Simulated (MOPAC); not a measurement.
# PM7 run of HfNH2Cl2F (SMILES [NH2][Hf]([F])([Cl])[Cl])

Aim: the vertical ionisation energy of HfNH2Cl2F at PM7, from 2 runs. 

Program for the calculation: MOPAC 23.2.5.

2 further runs of the same task are left out: 2 set aside as unsound or not needed.

**1. The structure to begin with**

HfNH2Cl2F has 7 atoms, charge 0, and is taken as a singlet. SMILES: `[NH2][Hf]([F])([Cl])[Cl]`. The shape was relaxed beforehand at PM7. This is one conformer, not always the lowest.

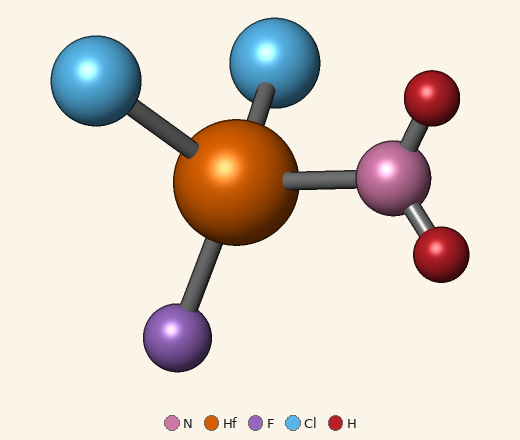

The structure, seen from a chosen angle (nitrogen pink, hafnium orange, fluorine purple, chlorine blue, hydrogen red).

**2. The harmonic vibrations at PM7**

Contents of calc.mop:

```
PM7 FORCE THERMO CHARGE=0 THREADS=1 AUX(PRECISION=6)
Cl2FH2HfN

N 0.015682 1 1.290579 1 0.106485 1
Hf -0.053501 1 -0.738396 1 -0.097844 1
F -1.615257 1 -1.489890 1 -0.755517 1
Cl 0.451176 1 -1.539963 1 1.812372 1
Cl 1.629125 1 -1.266927 1 -1.295949 1
H 0.820645 1 1.785480 1 0.454892 1
H -0.738609 1 1.914635 1 -0.123988 1
```

The run is started by

```console
$ mopac calc.mop
```

calc.out, cut to the lines that bear on the results:

```text
MOPAC v23.2.5
PM7 CALCULATION RESULTS
[...]
           Empirical Formula: H2 N Hf F Cl2  =     7 atoms
      MOLECULAR POINT GROUP   :   Cs
[...]
 DIPOLE           X         Y         Z       TOTAL
 POINT-CHG.    -2.007    -1.833    -0.000     2.718
 HYBRID        -0.687     0.932    -0.000     1.158
 SUM           -2.694    -0.901    -0.001     2.840
          GRADIENT NORM =   0.07854
[...]
          ZERO POINT ENERGY      17.347 KCAL/MOL
[...]
 FREQUENCY            70.80         N 1 -- H 6         +32.6% (223.4%)      0.0%
[...]
 FREQUENCY           133.64         N 1 -- Hf2         +24.1% (163.5%)     44.3%
[...]
 FREQUENCY           919.03         N 1 -- Hf2         +37.6% (101.4%)     98.5%
[...]
 FREQUENCY          1601.55         N 1 -- H 7         +47.3% ( 60.5%)      2.8%
[...]
 FREQUENCY          2763.74         N 1 -- H 6         +58.3% ( 78.1%)     98.8%
[...]
 FREQUENCY          2804.48         N 1 -- H 7         +59.1% ( 75.7%)     98.2%
[...]
   TEMP. (K)   PARTITION FUNCTION   H.O.F.    ENTHALPY  HEAT CAPACITY ENTROPY
                                   KCAL/MOL   CAL/MOLE    CAL/K/MOL  CAL/K/MOL
 298.00  VIB.     0.1048D+03                  2983.2636    16.8774    19.2555
         ROT.     0.3901D+06                   888.2803     2.9808    28.5643
         INT.     0.4088D+08                  3871.5439    19.8582    47.8198
         TRA.     0.4637D+28                  1480.4672     4.9680    42.8315
         TOT.                     -227.344    5352.0111    24.8262    90.6514
 200.00  VIB.     0.1832D+02                  1485.0962    13.4915    13.2041
         ROT.     0.2145D+06                   596.1613     2.9808    27.3756
[...]
           FORCE CONSTANT IN CARTESIAN COORDINATES (Millidynes/A)
    ATOM   CHEMICAL       X               Y               Z
   NUMBER   SYMBOL  FORCE CONSTANT  FORCE CONSTANT  FORCE CONSTANT
      1       N        9.894163        5.862686        0.395148
      2      Hf       10.121015       10.075707        5.771520
      3       F        1.835195        6.257653        0.166177
      4      Cl        0.522379        1.479354        2.943650
      5      Cl        0.521984        1.480614        2.942784
      6       H        1.951988        3.231487        0.058756
      7       H        2.040039        3.178246        0.084265
[...]
 * JOB ENDED NORMALLY *
[...]
```

Run time: 19 s. Hardware: 1 thread of Arm Neoverse V1, shared host.

**3. The doublet cation: a single-point energy at PM7**

Contents of mol.mop:

```
PM7 DISP UHF DOUBLET CHARGE=1 1SCF AUX(PRECISION=6) T=10M THREADS=1
PM7 energy

N 0.015682 1 1.290579 1 0.106485 1
Hf -0.053501 1 -0.738396 1 -0.097844 1
F -1.615257 1 -1.489890 1 -0.755517 1
Cl 0.451176 1 -1.539963 1 1.812372 1
Cl 1.629125 1 -1.266927 1 -1.295949 1
H 0.820645 1 1.785480 1 0.454892 1
H -0.738609 1 1.914635 1 -0.123988 1
```

The run is started by

```console
$ mopac mol.mop
```

mol.out, cut to the lines that bear on the results:

```text
MOPAC v23.2.5
PM7 CALCULATION RESULTS
[...]
           Empirical Formula: H2 N Hf F Cl2  =     7 atoms
      MOLECULAR POINT GROUP   :   Cs
[...]
     SCF FIELD WAS ACHIEVED
[...]
                              SUM =         -1.35421 KCAL/MOL = FINAL HEAT OF FORMATION
          TOTAL ENERGY            =      -1307.44014 EV
          ELECTRONIC ENERGY       =      -3312.61449 EV
          CORE-CORE REPULSION     =       2005.17435 EV
          COSMO AREA              =        136.52 SQUARE ANGSTROMS
          COSMO VOLUME            =        129.56 CUBIC ANGSTROMS
          IONIZATION POTENTIAL    =         16.179073 EV
          ALPHA SOMO LUMO (EV)    =        -16.201 -5.614
          BETA  SOMO LUMO (EV)    =        -16.179 -9.225
          NO. OF ALPHA ELECTRONS  =         16
          NO. OF BETA  ELECTRONS  =         15
          MOLECULAR WEIGHT        =        284.4169         POINT GROUP:  Cs
[...]
                             CARTESIAN COORDINATES
   1    N        0.015682000     1.290579000     0.106485000
   2   Hf       -0.053501000    -0.738396000    -0.097844000
   3    F       -1.615257000    -1.489890000    -0.755517000
   4   Cl        0.451176000    -1.539963000     1.812372000
   5   Cl        1.629125000    -1.266927000    -1.295949000
   6    H        0.820645000     1.785480000     0.454892000
   7    H       -0.738609000     1.914635000    -0.123988000
           Empirical Formula: H2 N Hf F Cl2  =     7 atoms
      MOLECULAR POINT GROUP   :   Cs
[...]
              NET ATOMIC CHARGES AND DIPOLE CONTRIBUTIONS
  ATOM NO.   TYPE          CHARGE      No. of ELECS.   s-Pop       p-Pop       d-Pop
    1          N          -0.184518        5.1845     1.56523     3.61929
    2         Hf           0.509006        3.4910     0.83918     0.17944     2.47237
    3          F          -0.263987        7.2640     1.94947     5.31452
    4         Cl           0.140420        6.8596     1.96421     4.89069     0.00467
    5         Cl           0.140415        6.8596     1.96421     4.89070     0.00467
    6          H           0.325793        0.6742     0.67421
    7          H           0.332872        0.6671     0.66713
 DIPOLE           X         Y         Z       TOTAL
 POINT-CHG.     2.839     6.918     1.684     7.665
 HYBRID        -0.881     0.901    -0.255     1.285
 SUM            1.958     7.819     1.429     8.186
[...]
 * JOB ENDED NORMALLY *
[...]
```

It took 1.3 s on 1 thread of Arm Neoverse V1, shared host.

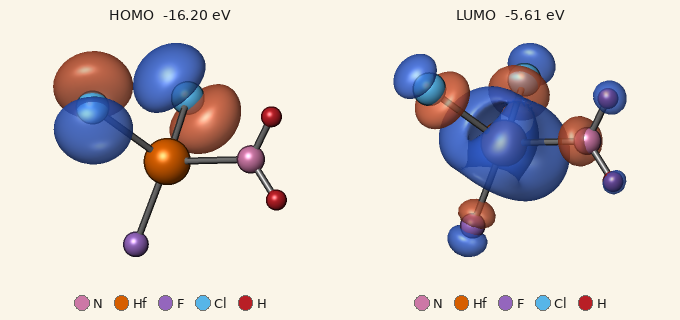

Frontier orbitals of this run (spin up), surfaces at ±0.2 Å^-3/2.

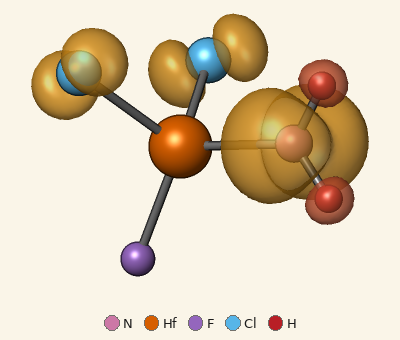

Spin density, surfaces at ±0.03 e/Å³.

**4. What came out**

Level: PM7.

```
                                          quantity            value
                     run 2, PM7: heat of formation  -227.3 kcal/mol
            run 2, PM7: lowest harmonic wavenumber          71 cm⁻¹
           run 2, PM7: highest harmonic wavenumber        2804 cm⁻¹
                     run 2, PM7: zero-point energy      72.6 kJ/mol
                      doublet cation: total energy     -48.04754 Eh
        doublet cation: HOMO energy (over α and β)        -16.18 eV
        doublet cation: LUMO energy (over α and β)         -9.22 eV
                 doublet cation: dispersion energy     -2.41 kJ/mol
                 doublet cation: heat of formation    -1.4 kcal/mol
                              doublet cation: ⟨S²⟩            0.762
vertical ionisation energy (to the doublet cation)         9.800 eV
```

In words: The vertical ionisation energy comes to 9.80 eV (946 kJ/mol). All 15 modes (run 2, PM7) are real, so the shape is a minimum at this level.
